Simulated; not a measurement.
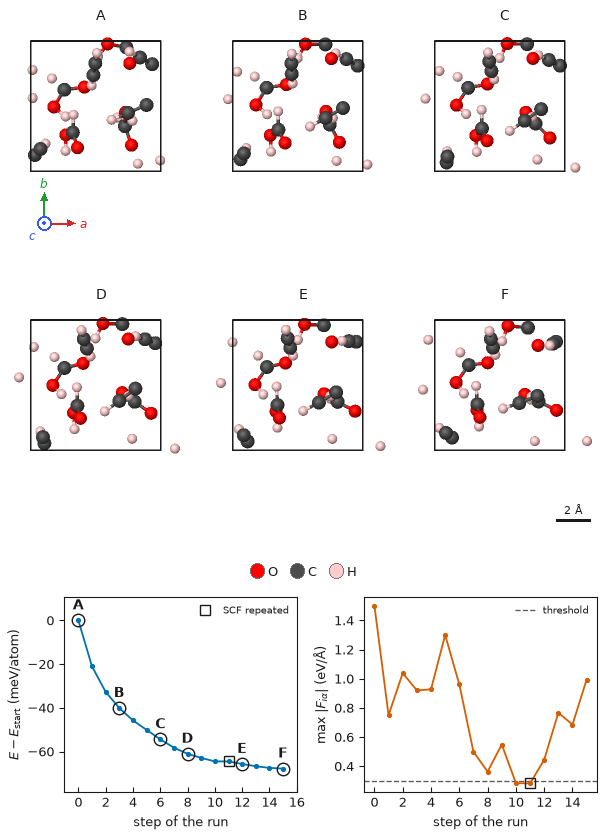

Frames of a relaxation of an amorphous cell of composition H₄C₃O₂, marked on the history of the run. The picture is a ball-and-stick view of the cell of the calculation, seen along the c axis.

The cell holds 4 HCOOH + 4 C2H2. The run prepares the start of a later molecular dynamics calculation, from a guessed geometry.

These are results of DFT PBEsol, scalar-relativistic, plane waves, PAW, not measurements. Set-up: plane-wave cutoff 420 eV; k-point mesh 1 × 1 × 1; occupations fermi dirac; smearing width 0.05 eV; no spin polarisation; atoms relaxed in a fixed cell; force threshold 0.3 eV/Å; at most 15 steps.

Q: What happens along the run?

A: The relaxation stopped without meeting its thresholds, so the last structure isn't shown to be converged. It used up its limit of 15 steps. The atom that moves furthest is an H atom (1.60 Å along [1 −1 1]). Largest moves by element: H 1.60 Å, O 1.51 Å, C 1.08 Å. The lattice vectors keep their values. Near-neighbour distances that change, for instance: H–O 0.980 → 1.028 Å, C–O 1.350 → 1.313 Å, C–H 1.096 → 1.123 Å, H–O 0.980 → 1.006 Å. Bond angles that change, for instance: C–O–H 106.0° → 111.5°, C–C–H 180.0° → 175.0°, C–O–H 106.0° → 110.4°. After 14 accepted moves (15 points after the start) the energy has fallen by 67.8 meV per atom. Largest force component: 1.5 eV/Å at the start, 0.99 eV/Å at the end. 1 step only repeated the SCF at the same geometry. The forces were under the threshold at step 10 (counted from 0), but the run went on from there. The run took 70 s on 1 thread of Arm Neoverse V1, with other jobs on the host, peak memory 0.45 GiB. From step 0 to 3: O and H atoms move most (0.46 Å), energy −40.1 meV per atom. From step 3 to 6: an O atom moves most (0.58 Å), energy −14.3 meV per atom. From step 6 to 8: an O atom moves most (0.39 Å), energy −6.6 meV per atom. From step 8 to 12: an H atom moves most (0.48 Å), energy −4.7 meV per atom. From step 12 to 15: an H atom moves most (0.56 Å), energy −2.1 meV per atom.

| step | E − E(0), meV/atom | largest force component, eV/Å | note |
| --- | --- | --- | --- |
| 0 | 0.00 | 1.5019 |  |
| 1 | -21.04 | 0.7501 |  |
| 2 | -32.70 | 1.0389 |  |
| 3 | -40.10 | 0.9204 |  |
| 4 | -45.75 | 0.9276 |  |
| 5 | -50.09 | 1.3007 |  |
| 6 | -54.39 | 0.9615 |  |
| 7 | -58.23 | 0.4990 |  |
| 8 | -61.04 | 0.3631 |  |
| 9 | -62.91 | 0.5490 |  |
| 10 | -64.51 | 0.2846 |  |
| 11 | -64.51 | 0.2820 | same geometry, SCF repeated |
| 12 | -65.70 | 0.4447 |  |
| 13 | -66.72 | 0.7673 |  |
| 14 | -67.47 | 0.6857 |  |
| 15 | -67.81 | 0.9949 |  |

Limits of the set-up: the program's low-accuracy preset was used; the periodic images lie only 7.8 Å apart, so the values are limited by the cell's size.
